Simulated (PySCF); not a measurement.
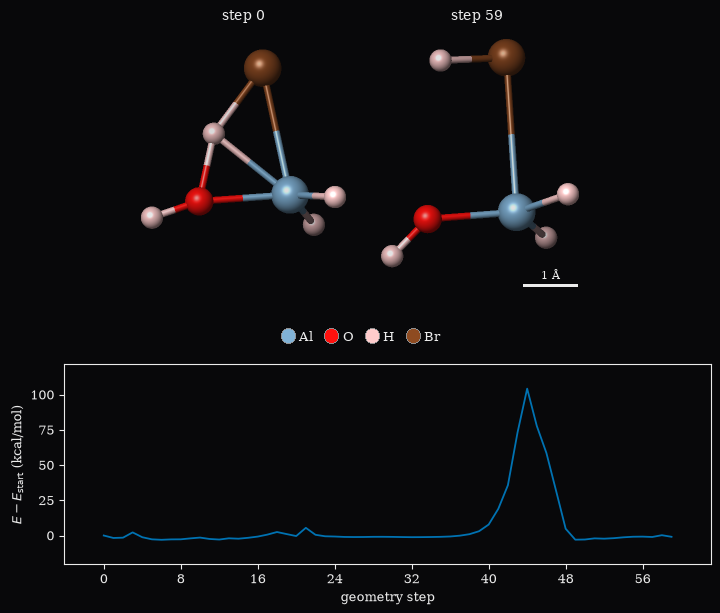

First and last geometry of a relaxation of AlH₄OBr (coarse preliminary run), with the history of the run. A ball-and-stick model, seen at a tilt.

The reaction that was planned forms Al1–Br6, O2–H5 and breaks Al1–O2, H5–Br6 (atoms numbered from 1 in input order).

Computed with RKS PBE0-D4/def2-SVP, partitioned rational-function steps on a Bofill-updated Hessian (PySCF 2.14.0). 

What do the curves and the structures tell?

Answer. The relaxation stopped without meeting its thresholds, so the last structure isn't shown to be converged. After 59 geometry steps the energy has fallen by 0.92 kcal/mol. The largest move after the best rigid fit is that of an H atom, 1.39 Å. Largest moves by element: H 1.39 Å, O 0.37 Å, Al 0.35 Å, Br 0.33 Å. Near-neighbour distances that change, for instance: H–O 1.327 → 2.988 Å, Al–H 1.827 → 3.181 Å, Al–Br 2.456 → 2.961 Å, Br–H 1.577 → 1.455 Å. Bond angles that change, for instance: Al–Br–H 48.0° → 84.9°, Al–O–H 165.3° → 133.3°, H–Al–Br 105.9° → 89.4°. Among other motions, torsion angles change about Al–Br by about 20°. Cost: 2.4 min on 4 threads of AMD EPYC 9R45 96-Core, on a shared host.
